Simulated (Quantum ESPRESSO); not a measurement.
# SiC (F-43m): a volume series of phonon spectra, part 5 of 9

Aim: how the vibrations of SiC shift with volume, and the expansion that follows.

Quantum ESPRESSO 7.5; DFT PBE+D3(BJ), scalar-relativistic, plane waves, GBRV ultrasoft pseudopotentials.

So far. Step 4 (Ground state at this cell): On a basis chosen for the relaxed cell the pressure is -0.004 GPa, small enough for phonons. Step 6 (Zone-centre response): The Born charges sum to zero within 0.0022 e; the rest is removed before use. Acoustic frequencies in this log differ from zero by the error of the sum rule, which ph.x does not impose.

## (7) Forces on a displaced cell

System of this step: SiC. The cell holds 54 atoms: 27 Si and 27 C. Its edges and angles: a = 9.222 Å, b = 9.222 Å, c = 9.222 Å, α = 60.0°, β = 60.0°, γ = 60.0°. It derives from SiC, repeated 3×3×3.

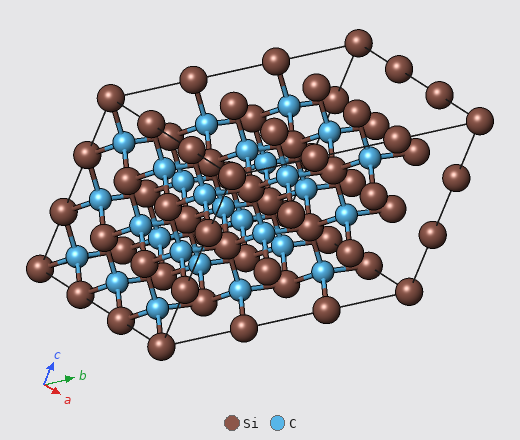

The cell of this step (silicon brown, carbon blue). Bonds to atoms that aren't drawn are left out. Some periodic images of atoms are drawn too.

disp-00002.in reads:

```
&control
   calculation = 'scf'
   prefix = 'x'
   outdir = './tmp'
   pseudo_dir = './pseudo'
   tprnfor = .true.
   disk_io = 'none'
/
&system
   ibrav = 0
   nat = 54
   ntyp = 2
   ecutwfc = 45.0
   ecutrho = 270.0
   occupations = 'fixed'
   nbnd = 110
   vdw_corr = 'grimme-d3'
   dftd3_version = 4
   dftd3_threebody = .false.
/
&electrons
   conv_thr = 1.0d-11
   mixing_beta = 0.7
   electron_maxstep = 100
/
ATOMIC_SPECIES
 Si     28.0850  Si.upf
 C      12.0110  C.upf
CELL_PARAMETERS angstrom
     0.000000000    6.520614699    6.520614699
     6.520614699    0.000000000    6.520614699
     6.520614699    6.520614699    0.000000000
ATOMIC_POSITIONS crystal
 Si     0.000000000   0.000000000   0.000000000
 Si     0.333333333   0.000000000   0.000000000
 Si     0.666666667   0.000000000   0.000000000
 Si     0.000000000   0.333333333   0.000000000
 Si     0.333333333   0.333333333   0.000000000
 Si     0.666666667   0.333333333   0.000000000
 Si     0.000000000   0.666666667   0.000000000
 Si     0.333333333   0.666666667   0.000000000
 Si     0.666666667   0.666666667   0.000000000
 Si     0.000000000   0.000000000   0.333333333
 Si     0.333333333   0.000000000   0.333333333
 Si     0.666666667   0.000000000   0.333333333
 Si     0.000000000   0.333333333   0.333333333
 Si     0.333333333   0.333333333   0.333333333
 Si     0.666666667   0.333333333   0.333333333
 Si     0.000000000   0.666666667   0.333333333
 Si     0.333333333   0.666666667   0.333333333
 Si     0.666666667   0.666666667   0.333333333
 Si     0.000000000   0.000000000   0.666666667
 Si     0.333333333   0.000000000   0.666666667
 Si     0.666666667   0.000000000   0.666666667
 Si     0.000000000   0.333333333   0.666666667
 Si     0.333333333   0.333333333   0.666666667
 Si     0.666666667   0.333333333   0.666666667
 Si     0.000000000   0.666666667   0.666666667
 Si     0.333333333   0.666666667   0.666666667
 Si     0.666666667   0.666666667   0.666666667
 C      0.085502168   0.083333333   0.083333333
 C      0.416666667   0.083333333   0.083333333
 C      0.750000000   0.083333333   0.083333333
 C      0.083333333   0.416666667   0.083333333
 C      0.416666667   0.416666667   0.083333333
 C      0.750000000   0.416666667   0.083333333
 C      0.083333333   0.750000000   0.083333333
 C      0.416666667   0.750000000   0.083333333
 C      0.750000000   0.750000000   0.083333333
 C      0.083333333   0.083333333   0.416666667
 C      0.416666667   0.083333333   0.416666667
 C      0.750000000   0.083333333   0.416666667
 C      0.083333333   0.416666667   0.416666667
 C      0.416666667   0.416666667   0.416666667
 C      0.750000000   0.416666667   0.416666667
 C      0.083333333   0.750000000   0.416666667
 C      0.416666667   0.750000000   0.416666667
 C      0.750000000   0.750000000   0.416666667
 C      0.083333333   0.083333333   0.750000000
 C      0.416666667   0.083333333   0.750000000
 C      0.750000000   0.083333333   0.750000000
 C      0.083333333   0.416666667   0.750000000
 C      0.416666667   0.416666667   0.750000000
 C      0.750000000   0.416666667   0.750000000
 C      0.083333333   0.750000000   0.750000000
 C      0.416666667   0.750000000   0.750000000
 C      0.750000000   0.750000000   0.750000000
K_POINTS automatic
 3 3 3 0 0 0
```

Command:

```sh
OMP_NUM_THREADS=1 mpirun -n 4 pw.x -nk 4 -in disp-00002.in > disp-00002.out
```

The log of the run:

```text
[banner, memory and clock lines left out]
Program PWSCF v.7.5

     Message from routine setup:
     using ibrav=0 with symmetry is DISCOURAGED, use correct ibrav instead

     G-vector sticks info

     bravais-lattice index     =            0
     lattice parameter (alat)  =      17.4262  a.u.
     unit-cell volume          =    3741.9003 (a.u.)^3
     number of atoms/cell      =           54
     number of atomic types    =            2
     number of electrons       =       216.00
     number of Kohn-Sham states=          110
     kinetic-energy cutoff     =      45.0000  Ry
     charge density cutoff     =     270.0000  Ry
     scf convergence threshold =      1.0E-11
     mixing beta               =       0.7000
     number of iterations used =            8  plain     mixing
     Exchange-correlation= SLA  PW   PBE  PBE
                           (   1   4   3   4   0   0   0)

     celldm(1)=  17.426188  celldm(2)=   0.000000  celldm(3)=   0.000000
     celldm(4)=   0.000000  celldm(5)=   0.000000  celldm(6)=   0.000000

     crystal axes: (cart. coord. in units of alat)
               a(1) = (   0.000000   0.707107   0.707107 )
               a(2) = (   0.707107   0.000000   0.707107 )
               a(3) = (   0.707107   0.707107   0.000000 )

     reciprocal axes: (cart. coord. in units 2 pi/alat)
               b(1) = ( -0.707107  0.707107  0.707107 )
               b(2) = (  0.707107 -0.707107  0.707107 )
               b(3) = (  0.707107  0.707107 -0.707107 )

     PseudoPot. # 1 for Si read from file:
     ./pseudo/Si.upf
     Pseudo is Ultrasoft + core correction, Zval =  4.0
     Using radial grid of  899 points,  6 beta functions with:
                l(1) =   0
                l(2) =   0
                l(3) =   1
                l(4) =   1
                l(5) =   2
                l(6) =   2
     Q(r) pseudized with  8 coefficients,  rinner =    0.900   0.900   0.900
                                                       0.900   0.900

     PseudoPot. # 2 for C  read from file:
     ./pseudo/C.upf
     Pseudo is Ultrasoft + core correction, Zval =  4.0
     Using radial grid of  721 points,  4 beta functions with:
                l(1) =   0
                l(2) =   0
                l(3) =   1
                l(4) =   1
     Q(r) pseudized with  8 coefficients,  rinner =    1.100   1.100   1.100

     atomic species   valence    mass     pseudopotential
     Si                4.00    28.08500     Si( 1.00)
     C                 4.00    12.01100     C ( 1.00)

      2 Sym. Ops. (no inversion) found

   Cartesian axes

     site n.     atom                  positions (alat units)
         1        Si     tau(   1) = (   0.0000000   0.0000000   0.0000000  )
         2        Si     tau(   2) = (   0.0000000   0.2357023   0.2357023  )
         3        Si     tau(   3) = (   0.0000000   0.4714045   0.4714045  )
         4        Si     tau(   4) = (   0.2357023   0.0000000   0.2357023  )
         5        Si     tau(   5) = (   0.2357023   0.2357023   0.4714045  )
         6        Si     tau(   6) = (   0.2357023   0.4714045   0.7071068  )
         7        Si     tau(   7) = (   0.4714045   0.0000000   0.4714045  )
         8        Si     tau(   8) = (   0.4714045   0.2357023   0.7071068  )
         9        Si     tau(   9) = (   0.4714045   0.4714045   0.9428090  )
        10        Si     tau(  10) = (   0.2357023   0.2357023   0.0000000  )
        11        Si     tau(  11) = (   0.2357023   0.4714045   0.2357023  )
        12        Si     tau(  12) = (   0.2357023   0.7071068   0.4714045  )
        13        Si     tau(  13) = (   0.4714045   0.2357023   0.2357023  )
        14        Si     tau(  14) = (   0.4714045   0.4714045   0.4714045  )
        15        Si     tau(  15) = (   0.4714045   0.7071068   0.7071068  )
        16        Si     tau(  16) = (   0.7071068   0.2357023   0.4714045  )
[...]
20        Si     tau(  20) = (   0.4714045   0.7071068   0.2357023  )
        21        Si     tau(  21) = (   0.4714045   0.9428090   0.4714045  )
        22        Si     tau(  22) = (   0.7071068   0.4714045   0.2357023  )
        23        Si     tau(  23) = (   0.7071068   0.7071068   0.4714045  )
        24        Si     tau(  24) = (   0.7071068   0.9428090   0.7071068  )
        25        Si     tau(  25) = (   0.9428090   0.4714045   0.4714045  )
        26        Si     tau(  26) = (   0.9428090   0.7071068   0.7071068  )
        27        Si     tau(  27) = (   0.9428090   0.9428090   0.9428090  )
        28        C      tau(  28) = (   0.1178511   0.1193847   0.1193847  )
        29        C      tau(  29) = (   0.1178511   0.3535534   0.3535534  )
        30        C      tau(  30) = (   0.1178511   0.5892557   0.5892557  )
        31        C      tau(  31) = (   0.3535534   0.1178511   0.3535534  )
        32        C      tau(  32) = (   0.3535534   0.3535534   0.5892557  )
        33        C      tau(  33) = (   0.3535534   0.5892557   0.8249579  )
        34        C      tau(  34) = (   0.5892557   0.1178511   0.5892557  )
        35        C      tau(  35) = (   0.5892557   0.3535534   0.8249579  )
        36        C      tau(  36) = (   0.5892557   0.5892557   1.0606602  )
        37        C      tau(  37) = (   0.3535534   0.3535534   0.1178511  )
        38        C      tau(  38) = (   0.3535534   0.5892557   0.3535534  )
        39        C      tau(  39) = (   0.3535534   0.8249579   0.5892557  )
        40        C      tau(  40) = (   0.5892557   0.3535534   0.3535534  )
        41        C      tau(  41) = (   0.5892557   0.5892557   0.5892557  )
        42        C      tau(  42) = (   0.5892557   0.8249579   0.8249579  )
        43        C      tau(  43) = (   0.8249579   0.3535534   0.5892557  )
[...]
47        C      tau(  47) = (   0.5892557   0.8249579   0.3535534  )
        48        C      tau(  48) = (   0.5892557   1.0606602   0.5892557  )
        49        C      tau(  49) = (   0.8249579   0.5892557   0.3535534  )
        50        C      tau(  50) = (   0.8249579   0.8249579   0.5892557  )
        51        C      tau(  51) = (   0.8249579   1.0606602   0.8249579  )
        52        C      tau(  52) = (   1.0606602   0.5892557   0.5892557  )
        53        C      tau(  53) = (   1.0606602   0.8249579   0.8249579  )
        54        C      tau(  54) = (   1.0606602   1.0606602   1.0606602  )

     DFT-D3 Dispersion Correction (no 3-body):
       Reference C6 values for interpolation:

         atom   Coordination number   C6
         C          0.000            98.23
         C          0.987            86.49
[...]
Davidson diagonalization with overlap
     ethr =  2.70E-08,  avg # of iterations =  2.0

     total energy              =    -571.36129522 Ry
     estimated scf accuracy    <       0.00001411 Ry

     iteration #  9     ecut=    45.00 Ry     beta= 0.70
     Davidson diagonalization with overlap
     ethr =  6.53E-09,  avg # of iterations =  2.0

     total energy              =    -571.36129724 Ry
     estimated scf accuracy    <       0.00000131 Ry

     iteration # 10     ecut=    45.00 Ry     beta= 0.70
     Davidson diagonalization with overlap
     ethr =  6.09E-10,  avg # of iterations =  5.0

     total energy              =    -571.36129808 Ry
     estimated scf accuracy    <       0.00000076 Ry

     iteration # 11     ecut=    45.00 Ry     beta= 0.70
     Davidson diagonalization with overlap
     ethr =  3.51E-10,  avg # of iterations =  2.0

     total energy              =    -571.36129810 Ry
     estimated scf accuracy    <       0.00000012 Ry

     iteration # 12     ecut=    45.00 Ry     beta= 0.70
     Davidson diagonalization with overlap
     ethr =  5.45E-11,  avg # of iterations =  3.0

     total energy              =    -571.36129815 Ry
     estimated scf accuracy    <          7.0E-09 Ry

     iteration # 13     ecut=    45.00 Ry     beta= 0.70
     Davidson diagonalization with overlap
     ethr =  3.25E-12,  avg # of iterations =  5.0

     total energy              =    -571.36129815 Ry
     estimated scf accuracy    <          1.5E-09 Ry

     iteration # 14     ecut=    45.00 Ry     beta= 0.70
     Davidson diagonalization with overlap
     ethr =  7.07E-13,  avg # of iterations =  2.0

     total energy              =    -571.36129815 Ry
     estimated scf accuracy    <          3.3E-10 Ry

     iteration # 15     ecut=    45.00 Ry     beta= 0.70
     Davidson diagonalization with overlap
     ethr =  1.54E-13,  avg # of iterations =  2.0

     total energy              =    -571.36129815 Ry
     estimated scf accuracy    <          1.1E-11 Ry

     iteration # 16     ecut=    45.00 Ry     beta= 0.70
     Davidson diagonalization with overlap
     ethr =  1.00E-13,  avg # of iterations =  1.1

     End of self-consistent calculation

          k = 0.0000 0.0000 0.0000 ( 19195 PWs)   bands (ev):

    -5.9022  -3.8277  -3.8249  -3.8230  -3.8230  -3.8229  -3.8229  -3.8210
    -3.8183  -3.1151  -3.1111  -3.1102  -3.1102  -3.1094  -3.1054  -1.2410
    -1.2370  -1.2365  -1.2347  -1.2339  -1.2333  -1.2333  -1.2327  -1.2319
    -1.2301  -1.2295  -1.2255   2.4862   2.4954   2.4964   2.4967   2.4976
     2.4981   2.4981   2.4987   2.4996   2.4999   2.5009   2.5096   3.3505
     3.3557   3.3581   3.3581   3.3581   3.3581   3.3605   3.3656   3.8819
     3.8825   3.8848   3.8850   3.8864   3.8871   3.8871   3.8878   3.8891
     3.8894   3.8916   3.8922   4.4893   4.4951   4.4957   4.4958   4.4964
     4.5024   6.9234   6.9305   6.9305   6.9311   6.9321   6.9321   6.9321
     6.9321   6.9331   6.9337   6.9338   6.9405   7.3619   7.3650   7.3686
     7.3697   7.3702   7.3704   7.3704   7.3705   7.3710   7.3721   7.3758
     7.3791   8.6892   8.7035   8.7038   8.7040   8.7044   8.7050   8.7052
     8.7061   8.7062   8.7071   8.7074   8.7080   8.7083   8.7086   8.7088
     8.7235   9.5489   9.5523   9.5560  12.2065  12.2066

          k = 0.2357 0.2357-0.2357 ( 19077 PWs)   bands (ev):

    -5.6597  -4.9461  -4.0308  -4.0287  -4.0267  -3.7879  -3.7858  -3.7837
    -3.1957  -3.1939  -3.1922  -2.5790  -2.2344  -2.2329  -2.2316  -2.0927
    -2.0908  -2.0888  -1.2240  -1.2209  -1.2203  -1.2200  -1.2194  -1.2164
[...]
9.0331   9.0388   9.3867   9.3925  12.0797  12.0830

          k = 0.4714 0.0000-0.0000 ( 19058 PWs)   bands (ev):

[...]
9.1170   9.1191   9.1194   9.1213  11.0611  13.4137

          k =-0.0000-0.4714 0.4714 ( 19094 PWs)   bands (ev):

[...]
8.6801   8.7777   8.7779   9.4425  11.5425  12.4393

          k =-0.2357 0.2357 0.2357 ( 19077 PWs)   bands (ev):

[...]
9.0355   9.0389   9.3894   9.3928  12.0800  12.0821

          k = 0.2357 0.2357 0.2357 ( 19077 PWs)   bands (ev):

[...]
9.0330   9.0362   9.3864   9.3896  12.0799  12.0828

          k =-0.0000 0.4714 0.0000 ( 19058 PWs)   bands (ev):

[...]
9.1144   9.1191   9.1192   9.1244  11.0611  13.3765

          k =-0.0000-0.4714-0.4714 ( 19094 PWs)   bands (ev):

[...]
8.6802   8.7745   8.7811   9.4424  11.5425  12.4416

          k =-0.4714-0.0000-0.4714 ( 19094 PWs)   bands (ev):

[...]
8.6780   8.7769   8.7811   9.4399  11.5422  12.4416

          k = 0.4714 0.0000-0.4714 ( 19094 PWs)   bands (ev):

[...]
2.7366   2.7370   3.0808   3.0838   3.6959   3.6981   3.6997   3.7034
     4.1995   4.4296   4.4319   5.1732   5.1741   5.1764   5.1785   5.4086
     5.4119   5.4806   5.6169   5.6189   5.6350   5.6383   5.8053   5.8252
     5.8262   6.2281   6.2309   6.2327   6.2353   6.3477   6.3506   6.4023
     6.4066   6.4099   6.4111   6.4733   6.5141   6.5164   6.5169   6.5192
     6.7399   6.7441   7.1304   7.1336   7.2709   7.3472   7.3501   7.4516
     7.4540   7.5977   7.6028   7.6044   7.6060   8.0504   8.0520   8.0533
     8.0576   8.2668   8.2707   8.3376   8.4927   8.4995   8.5681   8.5728
     8.6824   8.7745   8.7785   9.4450  11.5429  12.4423

     highest occupied, lowest unoccupied level (ev):     9.5560   11.0611

!    total energy              =    -571.36129815 Ry
     estimated scf accuracy    <          4.0E-12 Ry

     The total energy is the sum of the following terms:
     one-electron contribution =     153.08223676 Ry
     hartree contribution      =      62.89120099 Ry
     xc contribution           =    -219.56886445 Ry
     ewald contribution        =    -566.56174909 Ry
     DFT-D3 Dispersion         =      -1.20412236 Ry

     convergence has been achieved in  16 iterations

     Forces acting on atoms (cartesian axes, Ry/au):

     atom    1 type  1   force =     0.00257235    0.00413363    0.00413363
     atom    2 type  1   force =    -0.00304630    0.00450104    0.00450104
     atom    3 type  1   force =     0.00000245   -0.00038137   -0.00038137
     atom    4 type  1   force =    -0.00003399    0.00153263    0.00149092
     atom    5 type  1   force =    -0.00015296    0.00002598   -0.00035557
     atom    6 type  1   force =     0.00014647   -0.00035598    0.00001946
     atom    7 type  1   force =    -0.00017349    0.00013433   -0.00020407
     atom    8 type  1   force =     0.00000140    0.00017206    0.00017289
     atom    9 type  1   force =     0.00017980   -0.00020550    0.00013928
     atom   10 type  1   force =    -0.00003399    0.00149092    0.00153263
     atom   11 type  1   force =    -0.00015296   -0.00035557    0.00002598
     atom   12 type  1   force =     0.00014647    0.00001946   -0.00035598
     atom   13 type  1   force =    -0.00028389    0.00000967    0.00000967
     atom   14 type  1   force =    -0.00000095   -0.00003364   -0.00003364
     atom   15 type  1   force =     0.00028960    0.00000852    0.00000852
     atom   16 type  1   force =     0.00001238    0.00015663   -0.00006903
[...]
atom   47 type  2   force =    -0.00042896   -0.00005061    0.00025207
     atom   48 type  2   force =    -0.00000127    0.00003681    0.00003754
     atom   49 type  2   force =    -0.00000075   -0.00017459   -0.00017802
     atom   50 type  2   force =     0.00000039   -0.00002382    0.00007677
     atom   51 type  2   force =     0.00000033    0.00007728   -0.00002231
     atom   52 type  2   force =     0.00002392    0.00001231    0.00001231
     atom   53 type  2   force =    -0.00000025   -0.00002309   -0.00002309
     atom   54 type  2   force =    -0.00002546    0.00001273    0.00001273

     Total force =     0.021940     Total SCF correction =     0.000004
     Message from routine punch:
     Nothing written, as per user request (disk_io='none')
```

Run time: 9.7 min. Hardware: 4 MPI ranks of Arm Neoverse V2, shared host; 39 min of CPU time.

This step gave:

```yaml
gap_on_the_k_mesh: 1.505 eV
```

Force (size) by element, in eV/Å:

```
element  atoms   mean  spread (r.m.s.)  least  largest
     Si     27  0.022            0.045  0.001    0.181
      C     27  0.028            0.092  0.001    0.494
```

The atoms with the largest values:

```
atom       x, y, z (Å)           force (eV/Å)
 C28  1.09, 1.10, 1.10  0.014, -0.349, -0.349
 Si2  0.00, 2.17, 2.17   -0.078, 0.116, 0.116
 Si1  0.00, 0.00, 0.00    0.066, 0.106, 0.106
 Si4  2.17, 0.00, 2.17   -0.001, 0.039, 0.038
Si10  2.17, 2.17, 0.00   -0.001, 0.038, 0.039
 C29  1.09, 3.26, 3.26   -0.010, 0.027, 0.027
 C30  1.09, 5.43, 5.43    0.010, 0.027, 0.027
 C31  3.26, 1.09, 3.26   0.021, -0.011, 0.016
```

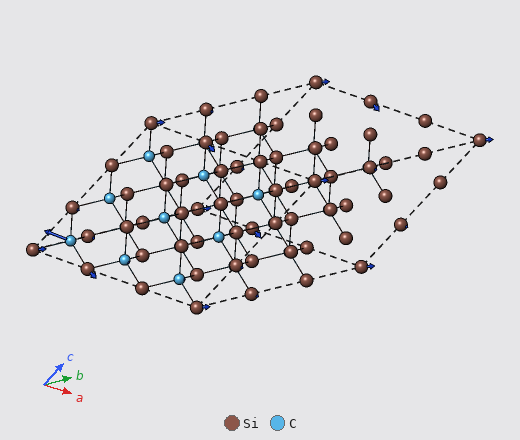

Force as arrows, the longest 0.494 eV/Å. Bonds to atoms that aren't drawn are left out. Some periodic images of atoms are drawn too.

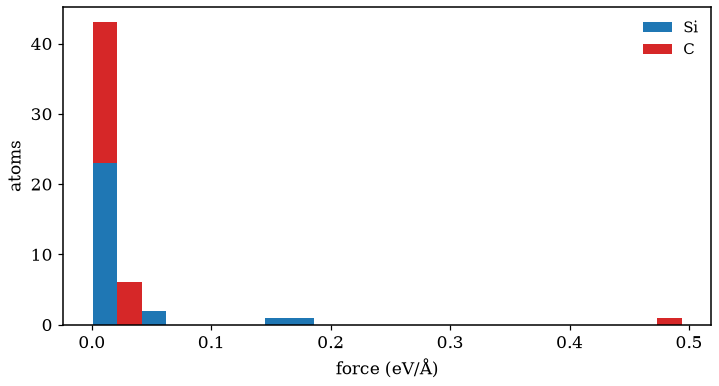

Force as a stacked histogram.

At this level the gap is 1.51 eV on the k-mesh of the self-consistent run, which can miss the band edges.

## (8) Forces on a displaced cell

One atom (for the harmonic constants) or a pair of atoms (for the cubic ones) is moved by a few hundredths of an ångström; the forces on all atoms give a column of force constants. The threshold is tight because the forces are small.

disp-00001.in, as its differences from disp-00002.in of step 7:

```diff
@@ -33,3 +33,3 @@
 ATOMIC_POSITIONS crystal
- Si     0.000000000   0.000000000   0.000000000
+ Si     0.002168835   0.000000000   0.000000000
  Si     0.333333333   0.000000000   0.000000000
@@ -60,3 +60,3 @@
  Si     0.666666667   0.666666667   0.666666667
- C      0.085502168   0.083333333   0.083333333
+ C      0.083333333   0.083333333   0.083333333
  C      0.416666667   0.083333333   0.083333333
```

Command:

```sh
OMP_NUM_THREADS=1 mpirun -n 4 pw.x -nk 4 -in disp-00001.in > disp-00001.out
```

The log of the run:

```text
[banner, memory and clock lines left out]
Program PWSCF v.7.5

     Message from routine setup:
     using ibrav=0 with symmetry is DISCOURAGED, use correct ibrav instead

     G-vector sticks info

     bravais-lattice index     =            0
     lattice parameter (alat)  =      17.4262  a.u.
     unit-cell volume          =    3741.9003 (a.u.)^3
     number of atoms/cell      =           54
     number of atomic types    =            2
     number of electrons       =       216.00
[...]
atom    1 type  1   force =    -0.00048384   -0.01424753   -0.01424753
     atom    2 type  1   force =    -0.00028562    0.00150297    0.00150297
     atom    3 type  1   force =     0.00029198    0.00147250    0.00147250
[...]
atom   53 type  2   force =     0.00013523    0.00001062    0.00001062
     atom   54 type  2   force =     0.00000074   -0.00003370   -0.00003370

     Total force =     0.023092     Total SCF correction =     0.000002
     Message from routine punch:
     Nothing written, as per user request (disk_io='none')
[key lines of the parts left out:]
!    total energy              =    -571.36128034 Ry
convergence has been achieved in  16 iterations
```

Wall time 9.8 min (4 MPI ranks); 39 min of CPU time.

(Part 5 of 9 ends here.)

[Logs are printed without paths, hosts, clocks, repeated set-up lines and the standing remarks that a program may print on its own settings, such as how far it seeks lower states.]

[Hosts, paths, dates, database ids (printed as entryN), source tags and the programs' standing remarks are cut or masked in the printed files.]

[A step with changed settings may run another functional than the one named; its input shows which.]

[Of the runs on displaced cells, only some may be shown.]
